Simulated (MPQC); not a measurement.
# UBPBE/4-31G (Cartesian functions) run of [S3]−

Aim: the energy difference between two shapes of [S3]− at UBPBE/4-31G (Cartesian functions), from 2 runs. 

The results are computed with MPQC 2.3.1.

### Step 1. The system as given

[S3]−: 3 atoms, total charge -1, spin state doublet. The coordinates come from a GFN2-xTB relaxation.

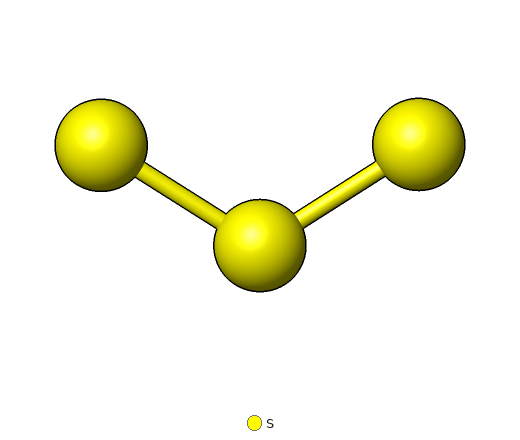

The structure, seen from a chosen angle (sulfur yellow).

### Step 2. The energy at UBPBE/4-31G (Cartesian functions)

File job.in:

```
% S3
molecule<Molecule>: (
   symmetry = c1
   unit = angstrom
   { atoms geometry } = {
      S  [ -1.117260       0.295410       1.265730 ]
      S  [ 0.397110       0.584890       0.015760 ]
      S  [ 0.720140      -0.880310      -1.281490 ]
   }
)
basis<GaussianBasisSet>: (
   name = "4-31G"
   molecule = $:molecule
)
mpqc: (
   checkpoint = no
   savestate = no
   restart = no
   do_energy = yes
   do_gradient = no
   optimize = no
   mole<UKS>: (
      molecule = $:molecule
      basis = $:basis
      total_charge = -1
      multiplicity = 2
      memory = 1000000000
      print_evals = yes
      print_npa = yes
      maxiter = 80
      functional<SumDenFunctional>: (
         a0 = 0
         coefs = [ 1 1 1 ]
         funcs: [ <SlaterXFunctional>: () <Becke88XFunctional>: () <PBECFunctional>: () ]
      )
      integrator<RadialAngularIntegrator>: ( grid = medium )
      guess_wavefunction<UHF>: (
         molecule = $:molecule
         total_charge = -1
         multiplicity = 2
         memory = 1000000000
         value_accuracy = 1e-3
         basis<GaussianBasisSet>: (
            name = "STO-3G"
            molecule = $:molecule
         )
      )
   )
)
```

On the command line:

```console
$ mpqc job.in > job.out
```

The program printed:

```text
MPQC: Massively Parallel Quantum Chemistry
                                   Version 2.3.1

  Using IntegralV3 by default for molecular integrals evaluation

      USCF::init: total charge = -1

      alpha = [ 25 ]
      beta  = [ 24 ]

  USCF::init: total charge = -1

  alpha = [ 25 ]
  beta  = [ 24 ]

  Molecular formula S3

  MPQC options:
    matrixkit     = <ReplSCMatrixKit>
    restart       = no
    checkpoint    = no
    savestate     = no
    do_energy     = yes
    do_gradient   = no
    optimize      = no
    write_pdb     = no
    print_mole    = yes
    print_timings = yes

  SCF::compute: energy accuracy = 1.0000000e-06

  nuclear repulsion energy =  176.9479464422

  Projecting guess wavefunction into the present basis set

      SCF::compute: energy accuracy = 1.0000000e-03

      nuclear repulsion energy =  176.9479464422

      Starting from core Hamiltonian guess

      Using symmetric orthogonalization.
      n(basis):            27
      Maximum orthogonalization residual = 1.71111
      Minimum orthogonalization residual = 0.38896
      Beginning iterations.  Basis is STO-3G.
      iter     1 energy = -1178.6812081265 delta = 5.36437e-01
      iter     2 energy = -1179.2727642190 delta = 6.70427e-02
      iter     3 energy = -1179.3205488807 delta = 2.35124e-02
      iter     4 energy = -1179.3282598533 delta = 1.15621e-02
      iter     5 energy = -1179.3289797064 delta = 3.73778e-03
      iter     6 energy = -1179.3291800029 delta = 1.67835e-03
      iter     7 energy = -1179.3292632431 delta = 1.08169e-03

      <S^2>exact = 0.750000
      <S^2>      = 0.751049

      total scf energy = -1179.3292632431

      Projecting the guess density.

        The number of electrons in the guess density = 25
        Using symmetric orthogonalization.
        n(basis):            39
        Maximum orthogonalization residual = 3.00732
        Minimum orthogonalization residual = 0.0364415
        The number of electrons in the projected density = 24.9306

      Projecting the guess density.

        The number of electrons in the guess density = 24
        The number of electrons in the projected density = 23.9353

  Beginning iterations.  Basis is 4-31G.
  Integrated electron density error = 0.000289244840
  iter     1 energy = -1192.3113003230 delta = 3.33462e-01
  Integrated electron density error = 0.000170371837
  iter     2 energy = -1193.0174746496 delta = 8.67638e-02
  Integrated electron density error = 0.000195320219
  iter     3 energy = -1193.0883545389 delta = 2.55584e-02
  Integrated electron density error = 0.000041254705
  iter     4 energy = -1193.0894106019 delta = 3.90253e-03
  Integrated electron density error = 0.000040212172
  iter     5 energy = -1193.0899996035 delta = 2.23656e-03
  Integrated electron density error = 0.000040046774
  iter     6 energy = -1193.0901059697 delta = 1.10140e-03
  Integrated electron density error = -0.000008410039
  iter     7 energy = -1193.0901465942 delta = 6.21295e-04
  Integrated electron density error = -0.000008406107
  iter     8 energy = -1193.0901590648 delta = 3.68941e-04
  Integrated electron density error = -0.000008404888
  iter     9 energy = -1193.0901637417 delta = 2.23041e-04
  Integrated electron density error = -0.000008405094
  iter    10 energy = -1193.0901654282 delta = 1.33063e-04
  Integrated electron density error = -0.000008405307
  iter    11 energy = -1193.0901685420 delta = 8.07682e-05
  Integrated electron density error = -0.000008405482
  iter    12 energy = -1193.0901687461 delta = 4.96530e-05
  Integrated electron density error = -0.000008405412
  iter    13 energy = -1193.0901688522 delta = 3.15524e-05
  Integrated electron density error = -0.000008405302
  iter    14 energy = -1193.0901688937 delta = 1.90674e-05
  Integrated electron density error = -0.000008405265
  iter    15 energy = -1193.0901689068 delta = 1.18943e-05
  Integrated electron density error = -0.000008405241
  iter    16 energy = -1193.0901689104 delta = 7.71215e-06
  Integrated electron density error = -0.000008405241
  iter    17 energy = -1193.0901689111 delta = 4.66913e-06
  Integrated electron density error = -0.000008405220
  iter    18 energy = -1193.0901689069 delta = 2.69751e-06
  Integrated electron density error = -0.000008405205
  iter    19 energy = -1193.0901689068 delta = 1.69905e-06
  Integrated electron density error = -0.000008405199
  iter    20 energy = -1193.0901689070 delta = 1.06950e-06

  <S^2>exact = 0.750000
  <S^2>      = 0.750210

  total scf energy = -1193.0901689070
Value of the MolecularEnergy: -1193.0901689070

  Unrestricted Kohn-Sham (UKS) Parameters:
    Function Parameters:
      value_accuracy    = 6.572306e-07 (1.000000e-06) (computed)
      gradient_accuracy = 0.000000e+00 (1.000000e-06)
      hessian_accuracy  = 0.000000e+00 (1.000000e-04)

    Molecule:
      Molecular formula: S3
      molecule<Molecule>: (
        symmetry = c1
        unit = "angstrom"
        {  n atoms                        geometry                     }={
           1     S [   -1.1172600000     0.2954100000     1.2657300000]
           2     S [    0.3971100000     0.5848900000     0.0157600000]
           3     S [    0.7201400000    -0.8803100000    -1.2814900000]
        }
      )
      Atomic Masses:
         31.97207   31.97207   31.97207

    Electronic basis:
      GaussianBasisSet:
        nbasis = 39
        nshell = 12
        nprim  = 36
        name = "4-31G"
    Natural Population Analysis:
       n   atom    charge     ne(S)     ne(P)
        1    S   -0.496275  5.910145  10.586130
        2    S   -0.008040  5.805338  10.202701
        3    S   -0.495685  5.909797  10.585888

    SCF Parameters:
      maxiter = 80
      density_reset_frequency = 10
      level_shift = 0.250000

    UnrestrictedSCF Parameters:
      charge = -1
      nalpha = 25
      nbeta = 24
      alpha = [ 25 ]
      beta  = [ 24 ]

    Functional:
      Sum of Functionals:
        +0.0000000000000000 Hartree-Fock Exchange
        +1.0000000000000000
          Object of type SlaterXFunctional
        +1.0000000000000000
          Object of type Becke88XFunctional
        +1.0000000000000000
          Object of type PBECFunctional
    Integrator:
      RadialAngularIntegrator:
        Pruned medium grid employed
                          CPU Wall
mpqc:                    6.09 6.10
  NAO:                   0.00 0.00
  calc:                  6.07 6.08
    vector:              6.07 6.08
      density:           0.01 0.01
      evals:             0.02 0.02
      extrap:            0.02 0.02
      fock:              5.93 5.94
        integrate:       5.66 5.67
      vector:            0.05 0.05
        density:         0.00 0.00
        evals:           0.00 0.00
        extrap:          0.00 0.00
        fock:            0.04 0.04
  input:                 0.02 0.02
```

Run time: 6.6 s. Hardware: 1 thread of Intel Xeon at 2.50GHz (Skylake/Cascade Lake), shared host.

### Step 3. The distorted shape

File mol.in:

```
molecule<Molecule>: (
    symmetry = c1
    unit = angstrom
    { atoms geometry } = {
        S  [ -1.222586 0.361377 1.286931 ]
        S  [ 0.377906 0.574119 0.044521 ]
        S  [ 0.738947 -0.933781 -1.186907 ]
    }
)
basis<GaussianBasisSet>: (
    name = "4-31G"
    molecule = $:molecule
)
mpqc: (
    checkpoint = no
    savestate = no
    restart = no
    do_energy = yes
    do_gradient = no
    optimize = no
    mole<UKS>: (
        molecule = $:molecule
        basis = $:basis
        total_charge = -1
        multiplicity = 2
        memory = 1000000000
        print_evals = yes
        print_npa = yes
        maxiter = 80
        functional<SumDenFunctional>: (
            a0 = 0
            coefs = [ 1 1 1 ]
            funcs: [ <SlaterXFunctional>: () <Becke88XFunctional>: () <PBECFunctional>: () ]
        )
        integrator<RadialAngularIntegrator>: ( grid = medium )
        guess_wavefunction<UHF>: (
            molecule = $:molecule
            total_charge = -1
            multiplicity = 2
            memory = 1000000000
            value_accuracy = 1e-3
            basis<GaussianBasisSet>: (
                name = "STO-3G"
                molecule = $:molecule
            )
        )
    )
)
```

On the command line:

```console
$ mpqc mol.in > mol.out
```

The program printed:

```text
MPQC: Massively Parallel Quantum Chemistry
                                   Version 2.3.1

  Using IntegralV3 by default for molecular integrals evaluation

      USCF::init: total charge = -1

      alpha = [ 25 ]
      beta  = [ 24 ]

  USCF::init: total charge = -1

  alpha = [ 25 ]
  beta  = [ 24 ]

  Molecular formula S3

  MPQC options:
    matrixkit     = <ReplSCMatrixKit>
    restart       = no
    checkpoint    = no
    savestate     = no
    do_energy     = yes
    do_gradient   = no
    optimize      = no
    write_pdb     = no
    print_mole    = yes
    print_timings = yes

  SCF::compute: energy accuracy = 1.0000000e-06

  nuclear repulsion energy =  174.6121130245

  Projecting guess wavefunction into the present basis set

      SCF::compute: energy accuracy = 1.0000000e-03

      nuclear repulsion energy =  174.6121130245

      Starting from core Hamiltonian guess

      Using symmetric orthogonalization.
      n(basis):            27
      Maximum orthogonalization residual = 1.69428
      Minimum orthogonalization residual = 0.397069
      Beginning iterations.  Basis is STO-3G.
      iter     1 energy = -1178.6557868300 delta = 5.36465e-01
      iter     2 energy = -1179.2703496918 delta = 6.67635e-02
      iter     3 energy = -1179.3194505786 delta = 2.33573e-02
      iter     4 energy = -1179.3277487996 delta = 1.16162e-02
      iter     5 energy = -1179.3286878863 delta = 3.90448e-03
      iter     6 energy = -1179.3290158158 delta = 1.97272e-03
      iter     7 energy = -1179.3292504248 delta = 1.52238e-03
      iter     8 energy = -1179.3294679532 delta = 1.60005e-03
      iter     9 energy = -1179.3296805196 delta = 1.77132e-03
      iter    10 energy = -1179.3298070084 delta = 1.08264e-03

      <S^2>exact = 0.750000
      <S^2>      = 0.751410

      total scf energy = -1179.3298070084

      Projecting the guess density.

        The number of electrons in the guess density = 25
        Using symmetric orthogonalization.
        n(basis):            39
        Maximum orthogonalization residual = 2.96845
        Minimum orthogonalization residual = 0.0380493
        The number of electrons in the projected density = 24.9305

      Projecting the guess density.

        The number of electrons in the guess density = 24
        The number of electrons in the projected density = 23.9351

  Beginning iterations.  Basis is 4-31G.
  Integrated electron density error = 0.000272088957
  iter     1 energy = -1192.3108858304 delta = 3.33273e-01
  Integrated electron density error = 0.000131693625
  iter     2 energy = -1193.0237449501 delta = 8.68122e-02
  Integrated electron density error = 0.000158802327
  iter     3 energy = -1193.0957646542 delta = 2.57291e-02
  Integrated electron density error = 0.000085523882
  iter     4 energy = -1193.0971421642 delta = 4.16564e-03
  Integrated electron density error = 0.000085532520
  iter     5 energy = -1193.0980293329 delta = 2.46441e-03
  Integrated electron density error = 0.000085921390
  iter     6 energy = -1193.0982120551 delta = 1.29187e-03
  Integrated electron density error = -0.000013680915
  iter     7 energy = -1193.0982758890 delta = 7.28690e-04
  Integrated electron density error = -0.000013677258
  iter     8 energy = -1193.0983036542 delta = 4.53850e-04
  Integrated electron density error = -0.000013670207
  iter     9 energy = -1193.0983191238 delta = 3.11259e-04
  Integrated electron density error = -0.000013666998
  iter    10 energy = -1193.0983248385 delta = 1.89374e-04
  Integrated electron density error = -0.000013665569
  iter    11 energy = -1193.0983379530 delta = 1.20982e-04
  Integrated electron density error = -0.000013665395
  iter    12 energy = -1193.0983390629 delta = 7.86405e-05
  Integrated electron density error = -0.000013665402
  iter    13 energy = -1193.0983396278 delta = 5.05047e-05
  Integrated electron density error = -0.000013665312
  iter    14 energy = -1193.0983399239 delta = 3.52784e-05
  Integrated electron density error = -0.000013665181
  iter    15 energy = -1193.0983400721 delta = 2.64087e-05
  Integrated electron density error = -0.000013664995
  iter    16 energy = -1193.0983401411 delta = 1.91621e-05
  Integrated electron density error = -0.000013665011
  iter    17 energy = -1193.0983401746 delta = 1.16457e-05
  Integrated electron density error = -0.000013665098
  iter    18 energy = -1193.0983401953 delta = 7.81886e-06
  Integrated electron density error = -0.000013665153
  iter    19 energy = -1193.0983402007 delta = 5.62235e-06
  Integrated electron density error = -0.000013665211
  iter    20 energy = -1193.0983402064 delta = 4.08757e-06
  Integrated electron density error = -0.000013665251
  iter    21 energy = -1193.0983400870 delta = 2.96523e-06
  Integrated electron density error = -0.000013665270
  iter    22 energy = -1193.0983400893 delta = 2.40103e-06
  Integrated electron density error = -0.000013665255
  iter    23 energy = -1193.0983400913 delta = 2.84609e-06
  Integrated electron density error = -0.000013665244
  iter    24 energy = -1193.0983400924 delta = 1.54569e-06

  <S^2>exact = 0.750000
  <S^2>      = 0.750210

  total scf energy = -1193.0983400924
Value of the MolecularEnergy: -1193.0983400924

  Unrestricted Kohn-Sham (UKS) Parameters:
    Function Parameters:
      value_accuracy    = 7.448327e-07 (1.000000e-06) (computed)
      gradient_accuracy = 0.000000e+00 (1.000000e-06)
      hessian_accuracy  = 0.000000e+00 (1.000000e-04)

    Molecule:
      Molecular formula: S3
      molecule<Molecule>: (
        symmetry = c1
        unit = "angstrom"
        {  n atoms                        geometry                     }={
           1     S [   -1.2225860000     0.3613770000     1.2869310000]
           2     S [    0.3779060000     0.5741190000     0.0445210000]
           3     S [    0.7389470000    -0.9337810000    -1.1869070000]
        }
      )
      Atomic Masses:
         31.97207   31.97207   31.97207

    Electronic basis:
      GaussianBasisSet:
        nbasis = 39
        nshell = 12
        nprim  = 36
        name = "4-31G"
    Natural Population Analysis:
       n   atom    charge     ne(S)     ne(P)
        1    S   -0.503669  5.921514  10.582155
        2    S   -0.016182  5.817174  10.199008
        3    S   -0.480149  5.908010  10.572139

    SCF Parameters:
      maxiter = 80
      density_reset_frequency = 10
      level_shift = 0.250000

    UnrestrictedSCF Parameters:
      charge = -1
      nalpha = 25
      nbeta = 24
      alpha = [ 25 ]
      beta  = [ 24 ]

    Functional:
      Sum of Functionals:
        +0.0000000000000000 Hartree-Fock Exchange
        +1.0000000000000000
          Object of type SlaterXFunctional
        +1.0000000000000000
          Object of type Becke88XFunctional
        +1.0000000000000000
          Object of type PBECFunctional
    Integrator:
      RadialAngularIntegrator:
        Pruned medium grid employed
                           CPU  Wall
mpqc:                    14.00 14.02
  NAO:                    0.00  0.00
  calc:                  13.96 13.98
    vector:              13.96 13.98
      density:            0.01  0.01
      evals:              0.04  0.04
      extrap:             0.03  0.03
      fock:              13.76 13.78
        integrate:       13.35 13.37
      vector:             0.07  0.07
        density:          0.00  0.00
        evals:            0.01  0.01
        extrap:           0.01  0.01
        fock:             0.05  0.05
  input:                  0.03  0.03
```

Run time: 14 s. Hardware: 1 thread of Intel Xeon at 2.50GHz (Skylake/Cascade Lake), shared host.

### Step 4. Summary of results

Level: UBPBE/4-31G (Cartesian functions).

| quantity | value |
| --- | --- |
| first shape: total energy | -1193.09017 Eh |
| first shape: ⟨S²⟩ | 0.750 |
| distorted shape: total energy | -1193.09834 Eh |
| distorted shape: ⟨S²⟩ | 0.750 |
| energy change with the atoms displaced | -0.222 eV |

**Reading.** With the atoms displaced the energy falls by 0.22 eV (5.1 kcal/mol). The first shape isn't relaxed at this level, so the change isn't measured from a minimum.
